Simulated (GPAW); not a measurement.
# How bonding lowers the inner potential of HfRu

HfRu, cubic, space group Pm3̄m (No. 221); a = 3.250 Å. An unrelaxed 9.8 Å thick slab with its faces normal to [001] was run with PBE in GPAW. The curves are averages over planes parallel to the faces: above, the electron density less that of free spherical atoms; below, what this does to the electrostatic potential. Grey lines mark the atomic planes; the vacuum lies on both sides.

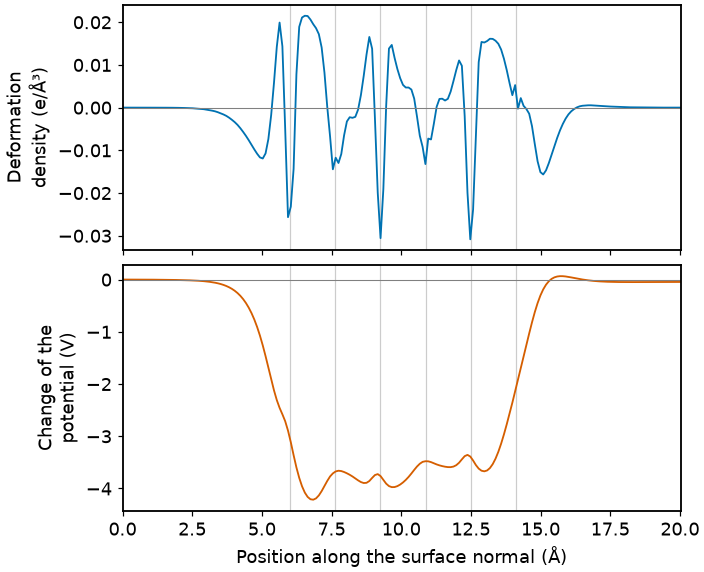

Averaged over the slab the potential changes by −3.39 V. Superposed free atoms alone have a mean inner potential of 31.10 V, so the slab comes to 27.71 V. Free atoms have wide outer clouds; in the solid these are drawn in, which lowers the mean potential. An electron wave that passes through is shifted in phase by this potential, which is how electron holography measures it. The narrow spikes in the upper curve stem from the immediate surroundings of the nuclei. Whether HfRu takes this structure at room conditions isn't tested here.

Unless a measurement is named, the values are calculated.

Measured cost of the runs behind these results (GPAW, PBE, HfRu, cutoff 450 eV), all on 4 MPI ranks of Arm Neoverse V2, shared host:

| run | atoms | k-mesh | wall time |
| --- | --- | --- | --- |
| SCF and density | 2 | 7×7×7 | 4.9 s |
| slab of the crystal | – | 5×5×1 | 21 s |
